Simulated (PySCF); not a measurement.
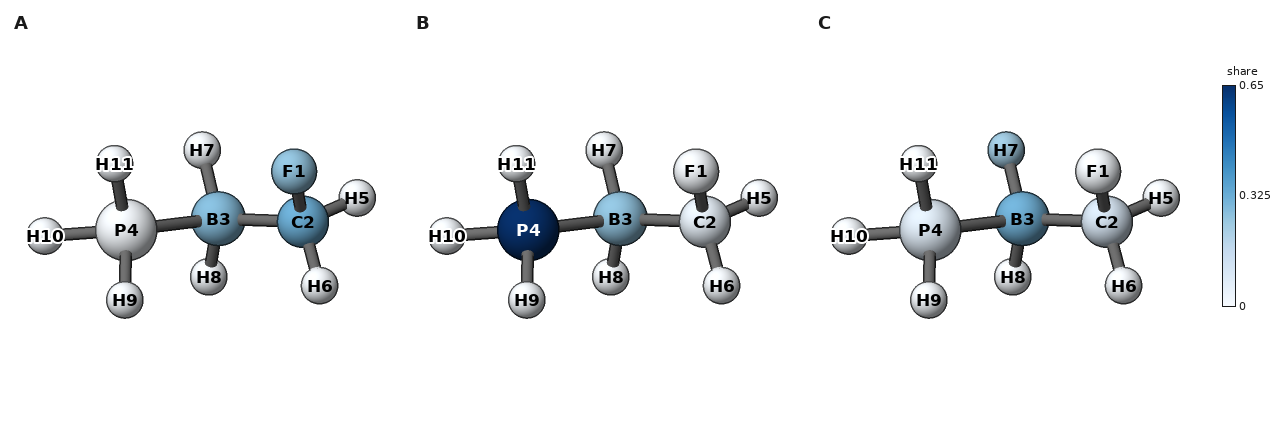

Each panel colours the atoms by their Löwdin share in one orbital (up to four of the largest shares; other atoms are shown as zero). The computed structure is the end point of a PBE0-D3(BJ)/def2-SVP optimisation. No frequency run is at hand to confirm it as a minimum. Computed with PBE0/6-31+G* (PySCF 2.14.0).

> The panels show the HOMO−1, HOMO, LUMO, in some order. Which is which?

A: HOMO, −8.08 eV; C2 0.32, B3 0.28, F1 0.26
B: LUMO, −0.38 eV; P4 0.65, B3 0.26, C2 0.04
C: HOMO−1, −8.31 eV; B3 0.31, H7 0.23, C2 0.10, P4 0.07

Run time: the TDDFT PBE0/6-31+G* run behind this (11 atoms in its input) took 6.9 s of wall time on one thread of Arm Neoverse V1, with a peak memory of 0.48 GiB. The host was shared, so the time is rough.
